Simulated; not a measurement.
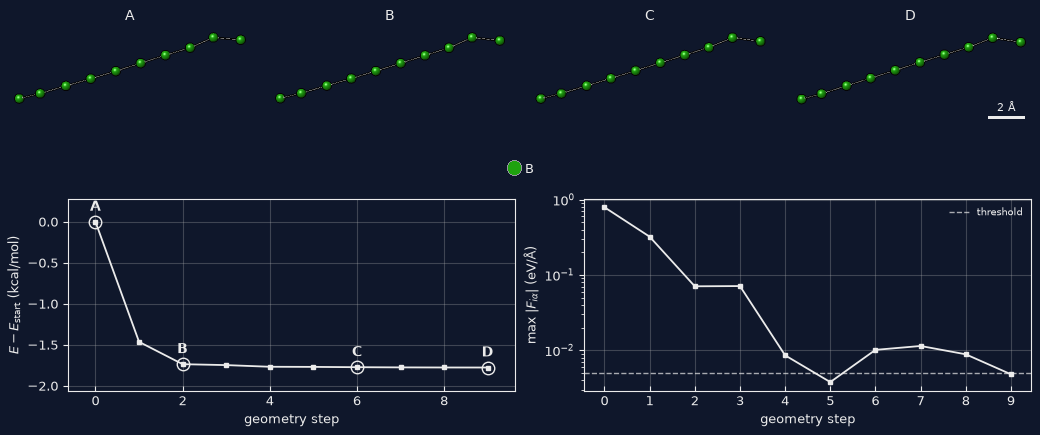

Frames of a relaxation of B₁₀, marked on the history of the run. A ball-and-stick model, seen at a tilt.

The start comes from PBE-D4/def2-SVP.

Method: RKS PBE0-D4/def2-TZVP. Set-up: force threshold 0.005 eV/Å; at most 150 steps.

Describe the path.

Answer. A B atom moves most after the best rigid fit: 0.17 Å. Near-neighbour distances that change, for instance: B–B 1.627 → 1.668 Å, B–B 1.561 → 1.526 Å, B–B 1.570 → 1.546 Å. Bond angles that change, for instance: B–B–B 173.7° → 175.9°. The energy falls by 1.78 kcal/mol in 9 geometry steps. The largest force component goes from 0.79 to 0.0048 eV/Å. The forces were under the threshold at step 5 (counted from 0), but the run went on from there. The run took 68 s on 4 threads of AMD EPYC 9R45 96-Core, with other jobs on the host. From step 0 to 2: B atoms move most (0.08 Å), energy −1.74 kcal/mol. From step 2 to 6: B atoms move most (0.06 Å), energy −0.04 kcal/mol. From step 6 to 9: B atoms move most (0.07 Å), energy 0.00 kcal/mol.

```csv
step,"E − E(0), kcal/mol","largest force component, eV/Å"
0,0.00,0.7943
1,-1.46,0.3229
2,-1.74,0.0708
3,-1.75,0.0713
4,-1.77,0.0086
5,-1.77,0.0038
6,-1.77,0.0101
7,-1.77,0.0114
8,-1.78,0.0088
9,-1.78,0.0048
```
